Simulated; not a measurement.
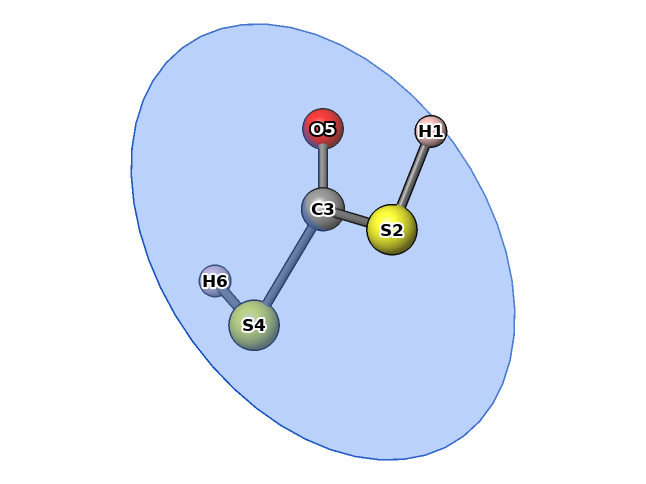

A disc through the centre of mass is drawn in. Depth is shown by fading: the farther an atom, the more it takes the colour of the background. The geometry was computed by an optimisation with PBE0-D4/def2-TZVP.

Question: Is the plane of the disc a mirror plane of the structure?

Answer: Yes. The reflection leaves C3, O5 in place and moves H1 ↔ H6; S2 ↔ S4. The point group is C2v.

Timing: the PBE0-D4/def2-TZVP run behind this (6 atoms in its input) took 23 s on 2 threads of Arm Neoverse V1. The host was shared, and the program was a development build.
